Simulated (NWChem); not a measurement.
GeSiH4SClF: energy and gradient calculation

- system: GeSiH4SClF
- method: M06-2X/STO-3G, RKS (NWChem 7.3.0)

The geometry comes from this level: PBE0-D4/def2-TZVP.

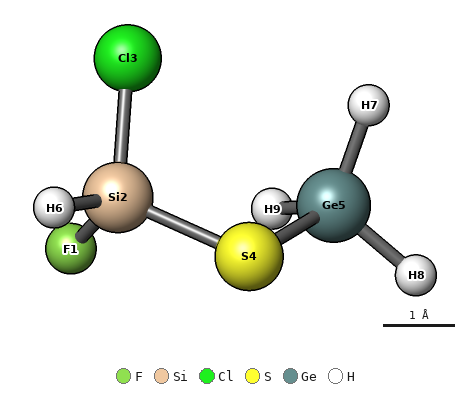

Fig. 1: The structure as given in the input (ball-and-stick view, seen at a tilt; atoms are numbered from 1 in the order of the input). Sticks mark near contacts.

Input file
```python
from ase import Atoms
from ase.calculators.nwchem import NWChem

mol = Atoms(['F', 'Si', 'Cl', 'S', 'Ge', 'H', 'H', 'H', 'H'], positions=[
    [-0.968100, 1.982600, 0.847300],
    [-0.542500, 0.580300, 1.464200],
    [1.481100, 0.687600, 1.731100],
    [-1.101100, -1.008800, 0.218900],
    [0.343400, -0.689400, -1.470400],
    [-1.204300, 0.427000, 2.770200],
    [1.676700, -1.355400, -1.116400],
    [-0.324000, -1.379800, -2.664200],
    [0.512500, 0.813600, -1.711800],
])

calc = NWChem(
    label='mol',
    theory='dft',
    memory='2200 mb',
    basis='STO-3G',
    basispar='spherical bse',
    dft={'xc': 'm06-2x', 'mult': '1', 'grid': 'xfine', 'convergence': 'energy 1e-08', 'iterations': '100', 'mulliken': None, 'print': 'low'},
)
mol.calc = calc

forces = mol.get_forces()
print(f"energy = {mol.get_potential_energy():.6f} eV")
print("forces (eV/A):")
for s, f in zip(mol.symbols, forces):
    print(f"{s:2s} {f[0]:10.5f} {f[1]:10.5f} {f[2]:10.5f}")
```

File mol.nwi
```
title "mol"

permanent_dir mol

scratch_dir mol

start mol

geometry units angstrom nocenter noautosym noautoz
  F  -9.6809999999999996e-01 1.9825999999999999e+00 8.4730000000000005e-01
  Si -5.4249999999999998e-01 5.8030000000000004e-01 1.4641999999999999e+00
  Cl 1.4811000000000001e+00 6.8759999999999999e-01 1.7311000000000001e+00
  S  -1.1011000000000000e+00 -1.0087999999999999e+00 2.1890000000000001e-01
  Ge 3.4339999999999998e-01 -6.8940000000000001e-01 -1.4703999999999999e+00
  H  -1.2042999999999999e+00 4.2699999999999999e-01 2.7702000000000000e+00
  H  1.6767000000000001e+00 -1.3553999999999999e+00 -1.1164000000000001e+00
  H  -3.2400000000000001e-01 -1.3797999999999999e+00 -2.6642000000000001e+00
  H  5.1249999999999996e-01 8.1359999999999999e-01 -1.7118000000000000e+00
end

memory 2200 mb

basis spherical bse noprint
   * library STO-3G
end

dft
  xc m06-2x
  mult 1
  grid xfine
  convergence energy 1e-08
  iterations 100
  mulliken
  print low
end

task dft gradient
```

Run as:
```bash
export ASE_NWCHEM_COMMAND="nwchem PREFIX.nwi > PREFIX.nwo"
python run.py
```

The program's output
```
energy = -89500.989146 eV
forces (eV/A):
F    -0.40917    1.49278   -0.67060
Si   -1.59794   -1.47864    1.03209
Cl    1.51201    0.02751    0.28112
S     0.72063    0.05687   -0.81447
Ge    0.31645    0.00674   -0.60298
H     0.49237    0.04515   -0.64134
H    -1.91372    1.00679   -0.58832
H     1.08943    1.06526    1.70120
H    -0.21001   -2.22241    0.30324
```

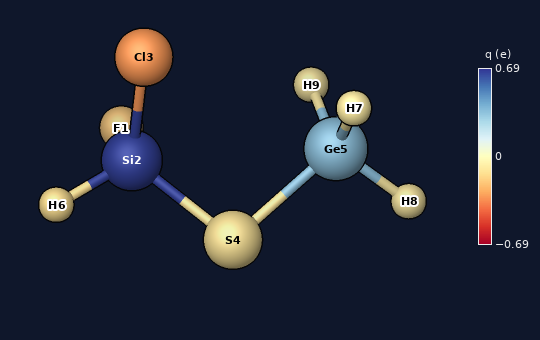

Fig. 2: Löwdin charges, as the colour of each atom (ball-and-stick view, seen at a tilt; atoms are numbered from 1 in the order of the input). By element: F −0.19, Si +0.66, Cl −0.32, S −0.11, Ge +0.34 and H −0.13 to −0.08 e.

Key numbers

- outcome: converged
- total energy: −3289.100712 hartree
- largest force: 2.409 eV/Å
- hardware: 1 thread of AMD EPYC (Zen 5), 16 GiB of memory available, shared host
- wall time: 14 s
- peak memory: 0.15 GiB
